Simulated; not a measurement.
**Density-of-states calculation, with input and output: EuN**

- system: EuN (2 atoms in the cell)
- method: DFT PBE+U, spin-orbit coupling, plane waves, PAW, Ueff = 6 eV on Eu f

Figures and captions count atoms from 1; the log counts them from 0 in places.

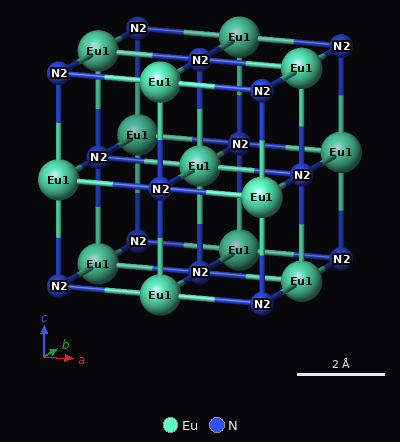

Figure 1. The structure (ball-and-stick view of the cell 4 times as large as that of the calculation, set on its symmetry axes, seen slightly off an axis; atoms are numbered from 1 in the order of the input). An atom can appear more than once, as a periodic image. Near neighbours in the periodic cell (some may lie outside the picture): Eu has 6 N at 2.52 Å; N has 6 Eu at 2.52 Å.

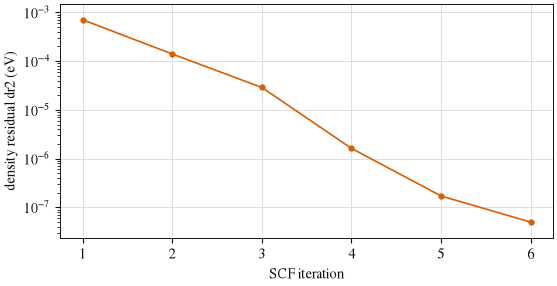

Figure 2. Convergence of the self-consistent field: density residual dr2 against the SCF iteration. The residual falls at every step.

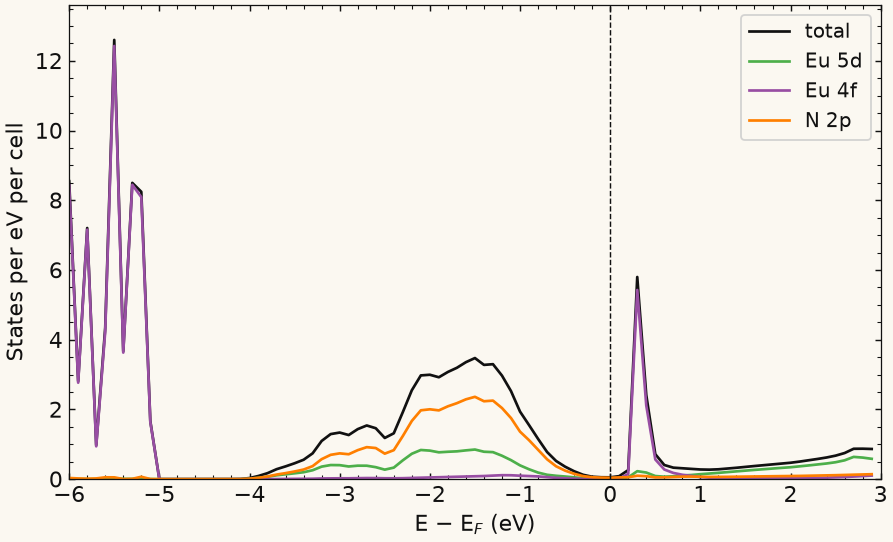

Figure 3. Density of states (projected on Löwdin-orthogonalised atomic shells), with energies from the Fermi level.

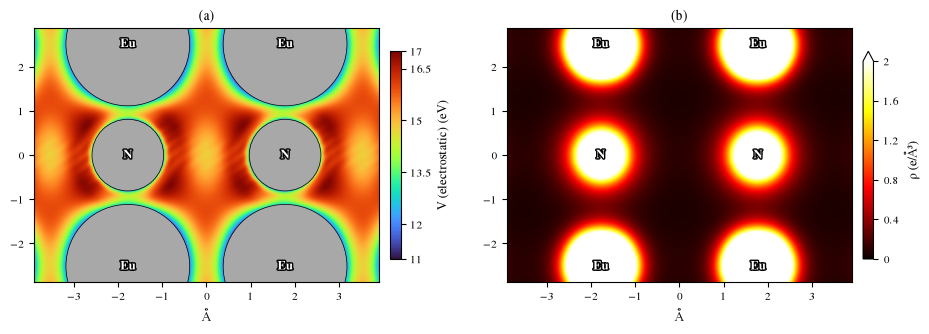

Figure 4. (a) electrostatic potential (local pseudopotential plus Hartree) felt by an electron; (b) valence pseudo-density on the (101̄) plane of the calculation cell. Grey discs, where drawn, cover atomic cores. The section cuts through Eu and N sites. Eu–N (2.52 Å): the density is about 0.35 e/Å³ at the midpoint. Away from the nuclei the density in this plane falls to 0.06 e/Å³ at its lowest. Outside the cores the potential energy rises away from the atoms and is highest about 1.2 Å from the nearest atoms; outside the discs it spans about 5 eV, and its zero is arbitrary. Core electrons are frozen (PAW), so the fields are smoothed inside the atomic spheres.

The input that produced these results follows, with the program's output.

The input
```yaml
crystal:
  lattice:
    - [0.0, 2.5157744149, 2.5157744149]
    - [2.5157744149, 0.0, 2.5157744149]
    - [2.5157744149, 2.5157744149, 0.0]
  atoms:
    - { symbol: Eu, position: [0.5, 0.5, 0.5], spin: 6.0, spin_axis: [0.0, 0.0, 1.0] }
    - { symbol: "N", position: [0.0, 0.0, 0.0] }
basis:
  ecutwfc: 420
  ecutrho_ratio: 4
kpoints:
  mp_grid: { grid: [10, 10, 10] }
hamiltonian:
  xc: pbe
  hubbard: { sites: [{ species: Eu, l: f, u_eff: 6.0 }] }
scf:
  occupations: { method: gaussian, width: 0.05 }
  lower_state_search: "off"
output:
  forces: true
  stress: true
  eigenvalues: true
  populations: true
  hubbard: { sites: [{ species: Eu, l: f }] }
  dos: { projected: true, de: 0.02 }
  write_density: true
  write_potential: true
  elf: true
  volumetric_format: npy
magnetization:
  noncollinear: true
  spin_orbit: true
checkpoint:
  read: start.run
  write: ck
  compress: false
  write_wavefunctions: false
  write_every: 100000
```

Launch command:
```bash
dft run input.yaml --threads 2 --pin off --max-ram 2662MiB --backend cpu --events-out ev --progress --plain --runs-dir out
```

Log
```
Warning: output.stress: scf.convergence.dr2_threshold = 1e-7 eV (the SCF's general default) is looser than the 2e-10 eV advised for a printed stress (1e-10 eV for each atom of the cell: 2). What an SCF threshold leaves in a stress goes as its square root, and in the free energy as the threshold itself, and one threshold admits the most on a small cell: of the crystals measured, under no hybrid functional and no lock of the moments, on runs that ended without the residual-converged pass, on stresses that held no estimate of that error, the worst erred by over 100 MPa in a component at 1e-7 eV an atom and by under 5 at 1e-10. Set scf.convergence.dr2_threshold to 2e-10 eV or tighter. The threshold is an SCF's pass mark: one that does not reach it within its budget of iterations ends unconverged, or closes short of it on a stop that the run arms, and scf.convergence.dr2_threshold's page says what that costs each kind of run
Eu: projections on atomic orbitals take those of the free atom [Kr 4d10] 4f7 5s2 5p6 5d0 6s2, of charge +0.00 (hamiltonian.pseudopotentials.projection_atoms); the dataset's partial waves leave at most 9.9e-4 of an orbital's norm unspanned inside its sphere
N: projections on atomic orbitals take those of the free atom [He] 2s2 2p3, of charge +0.00 (hamiltonian.pseudopotentials.projection_atoms); the dataset's partial waves leave at most 3.0e-12 of an orbital's norm unspanned inside its sphere
band count auto-derived: 36 (N_el = 22.0; filled up to band 22; 30 by the electrons, moments and atoms)
Engine: dft, aarch64-unknown-linux-gnu
Pseudopotentials: kind: paw_fr
Pseudopotential: Eu, paw_fr, valence charge 17, recommended cutoff 420 eV (normal), Eu.paw#standard-fr
Pseudopotential: N, paw_fr, valence charge 5, recommended cutoff 420 eV (normal), N.paw#standard-fr
Functional definition: PBE
  parameter kappa = 0.804
  parameter beta = 0.06672455060314922
  exchange = pbe_x(kappa = kappa, mu = beta*pi^2/3)
  correlation = pbe_c(beta = beta)
Crystal: 2 atoms, lattice volume = 31.845 Å³
Basis set: ecut = 420 eV, 609 PW (Γ), exchange–correlation on 48×48×48 points (8 copies of the dense FFT grid, shifted against one another)
Bands: 36, of which v1, the nominal top of the filled ones, is band 22 counted from 1 (21 counted from 0)
Symmetry: 8 space group operations + 8 with time reversal
Magnetic group: BNS 139.537 (UNI 1197), of the structure as read, at distance tolerance 3.2e-5 Å
k-points: 102 of 1000 (time reversal used)
Projection manifold: j_resolved (fully-relativistic pseudo-atomic orbitals)
Non-local potential: Eu, projectors of the file, l = 0: 3, l = 1: 4, l = 2: 4, l = 3: 6
Non-local potential: N, projectors of the file, l = 0: 2, l = 1: 4, l = 2: 2
PAW form: soft (Blöchl's): semilocal exchange-correlation on the pseudo side does not see the compensation charge
PAW one-centre angular grid: Eu, 590 points (default); XC on 64 Gauss nodes
PAW one-centre angular grid: N, 110 points (default); XC on 64 Gauss nodes
Initial density: read from a saved state, or passed on in memory by an earlier SCF of this step, an earlier step, the calling program or the single point that the run made first
Stability of the state it starts from, as read at its close in the noncollinear treatment: not read negative (Ritz values of 1 − χ₀K, real part plus size of imaginary part, from 0.18 to 0.21, by the mixing steps of its first SCF, on fewer bands, under the symmetry group of the SCF that read it)
Starting moments: Σ|m| = 6 μB on 1 of 2 sites; this step starts from the density that it was given
Initial wavefunctions: pseudopotential atomic-orbital guess
Functional: x = pbe(κ = 0.804, μ = 0.2195149727645171), c = pbe(β = 0.06672455060314922)
iter 1 solved again at ethr=3.27e-6 eV; its pass at ethr=3.10e-3 eV (dr2=7.20e-4 eV) is discarded
SCF iter   1: F=—  HF=-9160.669373 eV  |F-HF|=—  |Δ(HF+E_count)|=         —  Δρ=2.08e-3  dr2=7.06e-4  dr2_m=3.19e-4  ethr=3.27e-6  |M|=5.95e0 ∫|m|=6.32e0 μB  |m|>n=0.0e0 m-floor=0.0e0 τ_xc=3.4e-3 mc-row=0.0e0  β_m=0.30  ⟨swp⟩=2.7  Hψ=26251  notcnv=0
preconditioner: auto → Kerker (q_TF=auto, 2.565 Å⁻¹)  [metal: Δε(μ)=0.071 eV  Ē_g=13.847 eV  σ=0.050 eV  W_gap=0.48  n_scr=14 (ndim 8)  ℏωp=29.4 eV  f_vac=0.000  D(μ)=0.04/eV (n_scr^D=0)]
spin=Noncollinear: Kerker preconditioning applied to the charge; magnetization (m_x, m_y, m_z) channels mix plain (no charge-response kernel on spin).
SCF iter   2: F=—  HF=-9160.669443 eV  |F-HF|=—  |Δ(HF+E_count)|=   7.00e-5  Δρ=1.67e-3  dr2=1.40e-4  dr2_m=2.06e-4  ethr=3.21e-6  |M|=5.95e0 ∫|m|=6.32e0 μB  |m|>n=0.0e0 m-floor=0.0e0 τ_xc=3.4e-3 mc-row=0.0e0  β_m=0.52  ⟨swp⟩=2.0  Hψ=4077  notcnv=0
SCF iter   3: F=—  HF=-9160.669673 eV  |F-HF|=—  |Δ(HF+E_count)|=   2.30e-4  Δρ=9.59e-4  dr2=2.88e-5  dr2_m=6.74e-5  ethr=6.35e-7  |M|=5.95e0 ∫|m|=6.31e0 μB  |m|>n=0.0e0 m-floor=0.0e0 τ_xc=3.3e-3 mc-row=0.0e0  β_m=0.70  ⟨swp⟩=2.2  Hψ=5094  notcnv=0
SCF iter   4: F=—  HF=-9160.669771 eV  |F-HF|=—  |Δ(HF+E_count)|=   9.80e-5  Δρ=1.24e-4  dr2=1.62e-6  dr2_m=1.15e-6  ethr=1.31e-7  |M|=5.95e0 ∫|m|=6.30e0 μB  |m|>n=0.0e0 m-floor=0.0e0 τ_xc=3.3e-3 mc-row=0.0e0  β_m=0.65  ⟨swp⟩=3.0  Hψ=6315  notcnv=0
SCF iter   5: F=—  HF=-9160.669771 eV  |F-HF|=—  |Δ(HF+E_count)|=   2.72e-7  Δρ=5.90e-5  dr2=1.71e-7  dr2_m=2.76e-7  ethr=7.37e-9  |M|=5.95e0 ∫|m|=6.30e0 μB  |m|>n=0.0e0 m-floor=0.0e0 τ_xc=3.3e-3 mc-row=0.0e0  β_m=0.83  ⟨swp⟩=2.2  Hψ=5590  notcnv=0
SCF iter   6: F=-9160.669772 eV  HF=-9160.669772 eV  |F-HF|=8.90e-9  |Δ(HF+E_count)|=   6.25e-7  Δρ=1.19e-5  dr2=4.97e-8  dr2_m=7.59e-9  ethr=4.55e-10  |M|=5.95e0 ∫|m|=6.30e0 μB  |m|>n=0.0e0 m-floor=0.0e0 τ_xc=3.3e-3 mc-row=0.0e0  ⟨swp⟩=12.9  Hψ=28846  notcnv=0
SCF 1 converged in 6 iterations: F = -9160.669772 eV  dr2 = 4.97e-8
  Residual-converged pass: ⟨swp⟩=1.0  Hψ=4081  notcnv=0  max |occ|·‖R‖ = 7.1e-9 eV (tolerance 1.0e-8 eV)  dr2=4.97e-8  dr2_m=7.59e-9  dr2_onsite=6.86e-8  max |Δocc| = 2.2e-11
  greatest PAW one-centre occupation: 0.988 electrons in one spin orbital (limit 2), on the Eu atom at site 0 (counted from 0), in its partial waves of l = 0
SCF converged after 6 iterations
Magnetization: |M| = 5.9460 μB,  M = (+0.0000, +0.0000, +5.9460) μB
Absolute magnetization: 6.2975 μB (∫|m|, with the PAW one-centre terms)
  site 0: m = (+0.0000, +0.0000, +5.9031) μB, |m| = 5.9031 μB  (R = 1.04 Å)
  site 1: m = (-0.0000, -0.0000, -0.1735) μB, |m| = 0.1735 μB  (R = 1.04 Å)
Free energy (F): -9160.669772 eV
Harris-Foulkes:  -9160.669772 eV  (|F-HF|=8.90e-9)
Internal energy: -9160.669719 eV  (E = F + TS)
E sigma→0 (E₀):  -9160.669746 eV
Entropy (-TS):   -0.000052 eV (-0.026 meV/atom)
Fermi energy:    13.969961 eV
--- Per-component energies (eV) ---
  E_band       = 40.014226
  E_kinetic    = 502.175950
  E_local      = -1708.034611  (includes V_loc(G=0)·N_el)
  E_nonlocal   = 469.764141
  E_hartree    = 647.150977
  E_xc         = -248.967480
  E_vxc        = -294.142902  (∫ρ·V_xc dr)
  E_hubbard    = 0.413049  (on-site DFT+U / exact-exchange correction)
  E_vhub       = -17.434106  (the Hubbard potential's part of the band-sum identity)
  E_paw        = -6498.042621  (= ΣΔE_a)
  E_vpaw       = -206.610231  (= ΣTr[D̂ρ^β])
  E_aug_tail   = 0.000093  (compensation charges beyond the density's cutoff)
  E_ewald      = -2325.129218
  E_smearing   = -0.000052  (= −TS)
  E_closure    = 0.000000  (closes the sum)
  Σ components = -9160.669772   (vs F -9160.669772, Δ=0.00e0)
--- Hubbard shell moments (per corrected site; Tr N, ν in electrons; μ in μ_B) ---
  shell 0: Tr N=6.0867  μ_S=(-0.0000, -0.0000, +5.9356)  μ_L=(+0.0000, +0.0000, -0.9607)  μ=(+0.0000, +0.0000, +4.9749)  ν=0.2235 along (-0.000, +0.000, +1.000)
--- Forces (eV/Å), atoms counted from 1 ---
  atom   1  Eu    -0.00000000     0.00000000     0.00000000
  atom   2  N      0.00000000     0.00000000    -0.00000000
  max |Σ_I F_I| component: 1.78e-17 eV/Å
--- Stress (GPa, compression-positive) ---
       -0.920513       0.000000      -0.000000
        0.000000      -0.920513       0.000000
       -0.000000       0.000000       1.298849
  P = ⅓ Tr σ = -0.1807 GPa (-1.807 kbar)
--- Band table (eV; the first three rows and the last of 102) ---
  k-point 0: bands = ["-28.0041", "-25.3687", "-8.4483", "-7.7751", "-4.8421", "-3.8784", "-3.1821", "-2.9299", "1.0735", "1.1779", "7.9044", "8.1895", "8.2166", "8.5805", "8.5872", "8.7576", "13.0419", "13.4330", "13.5125", "13.5203", "14.3015", "14.3163", "15.2217", "16.4011", "16.4086", "16.5130", "17.2166", "17.2401", "17.2630", "17.3329", "17.7328", "18.4981", "18.5299", "18.6102", "18.6110", "18.9044"]
  k-point 1: bands = ["-27.9945", "-25.3567", "-8.4840", "-7.8134", "-4.9065", "-3.9554", "-3.2825", "-2.9997", "1.3013", "1.3572", "7.9098", "8.1876", "8.2296", "8.5752", "8.5845", "8.7538", "12.8140", "12.9944", "13.2026", "13.2477", "13.6900", "13.8670", "14.9141", "16.6001", "16.6839", "16.7597", "17.1802", "17.4324", "17.5088", "17.9074", "18.2368", "18.4700", "18.7333", "18.8382", "19.0922", "19.1324"]
  k-point 2: bands = ["-27.9694", "-25.3247", "-8.5821", "-7.9140", "-5.0697", "-4.1669", "-3.5392", "-3.0774", "1.7973", "1.8320", "7.9286", "8.1806", "8.2732", "8.5495", "8.5965", "8.7526", "11.9948", "12.0570", "12.6251", "12.6652", "12.7641", "13.0268", "14.5582", "16.9521", "17.1753", "17.3894", "17.4611", "17.9242", "18.0232", "18.4434", "18.7706", "18.9300", "19.1628", "19.1689", "19.2502", "19.2995"]
  k-point 101: bands = ["-27.8704", "-25.1996", "-8.7870", "-8.3413", "-5.2563", "-4.6217", "-4.2889", "-3.4186", "1.2746", "1.4798", "7.8945", "8.1292", "8.3947", "8.4738", "8.7015", "8.8293", "12.6761", "12.9078", "13.4095", "13.4525", "13.5211", "13.5450", "13.9705", "14.1957", "14.6659", "18.4039", "18.6425", "18.7490", "19.0294", "19.0781", "19.1964", "19.2040", "20.3616", "20.4107", "21.0809", "21.2372"]
Occupation matrices written to [file]
--- Löwdin populations: 2 sites ---
  site symbol       q [e]
     0     Eu     16.4209
     1      N      5.5279
  spilling = 0.002325 (of n_electrons = 22.000000)
--- Occupation matrices: 1 shell (run DFT+U table (all-electron-ortho-atomic); ε = 1.67e-2) ---
  Eu0 f_4F: site group Oh (m-3m)
  Eu0 f_4F spinor Tr n = 6.0867  λ = 0.001 0.004 0.004 0.004 0.011 0.012 0.013 0.065 0.995 0.995 0.996 0.996 0.996 0.996  [7× z3 0.14 (T2u 0.43) G3/2u(0.56) | x(x2-3y2) 0.26 (T1u 0.99) E1/2u(0.61) | 6× xyz 0.17 (T2u 0.50) G3/2u(0.61)]
  Tr n, λ and their labels are of the run-group-symmetrised matrices; stabiliser: 16 of 96 elements of G0×{1,Θ} (closed), max defect 3.5e-15 at τ = 3.5e-3
```

File populations.tsv
```
# site	symbol	l	j	q
# orbitals = lowdin
# n_electrons = 22.000000
# spilling = 0.002325
# projection_atom_Eu: [Kr 4d10] 4f7 5s2 5p6 5d0 6s2
# projection_atom_N: [He] 2s2 2p3
0	Eu	0_5S	0.5	1.869657
0	Eu	0_6S	0.5	0.379113
0	Eu	1_5P	0.5	1.986474
0	Eu	1_5P	1.5	3.966962
0	Eu	2_5D	1.5	0.848184
0	Eu	2_5D	2.5	1.258531
0	Eu	3_4F	2.5	3.079787
0	Eu	3_4F	3.5	3.032203
1	N	0_2S	0.5	1.472035
1	N	1_2P	0.5	1.358314
1	N	1_2P	1.5	2.697597
```

Summary

```csv
quantity,value
outcome,converged
space group (tolerance 0.01 Å),Fm-3m (225)
electrons treated,22
free energy,−9160.6698 eV
Fermi energy,13.970 eV
gap on the k-point mesh,none (metallic)
net moment of the cell,5.95 μB
integrated absolute moment,6.30 μB
pressure,−0.18 GPa
largest force (length of the vector),under 0.001 eV/Å
hardware,"2 threads of Arm Neoverse V2, 24 GiB of memory available, shared host"
wall time,23 s (CPU time 45 s)
peak memory,0.72 GiB
```

Notes

The program warns: the SCF threshold is looser than advised for the printed stress.
